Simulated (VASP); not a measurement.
# MoSeS and WSeS: how the bands change down the column

MoSeS and WSeS in single layers of one structure, both from an r²SCAN calculation by VASP. They differ in one element alone, Mo and W, which stand in one column of the periodic table. Each panel has its zero at its own valence-band top.

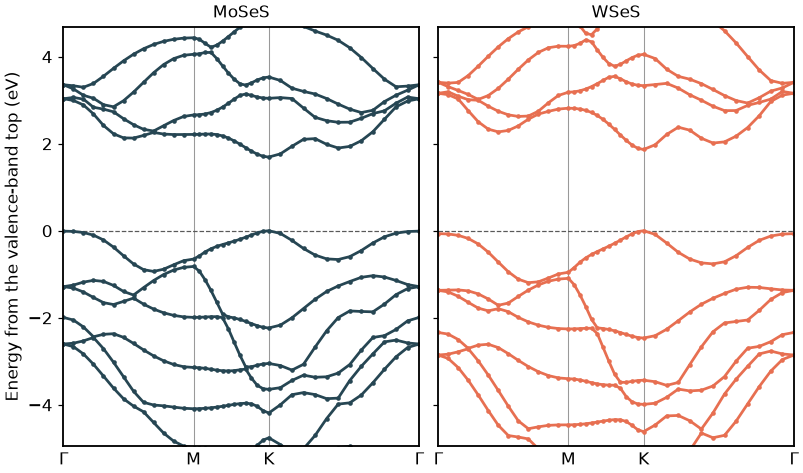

| compound | a (Å) | gap on the path (eV) | kind | valence top | conduction bottom |
| --- | --- | --- | --- | --- | --- |
| MoSeS | 3.24 | 1.69 | direct | K | K |
| WSeS | 3.23 | 1.87 | direct | K | K |

From MoSeS to WSeS the gap rises, from 1.69 to 1.87 eV. Both gaps are direct on this path. Spin–orbit coupling is left out, which matters most for the heaviest of them.

Measured cost of the runs behind these results (VASP, SCF and bands, r2SCAN+rVV10, 3 atoms, k-mesh 12×12×1, cutoff 350 eV), on shared hosts:

| formula | hardware | wall time |
| --- | --- | --- |
| MoSeS | 4 MPI ranks of Intel Xeon Platinum 8488C (Sapphire Rapids) | 77 s |
| WSeS | 4 MPI ranks of AMD EPYC 9R45 (Zen 5) | 45 s |
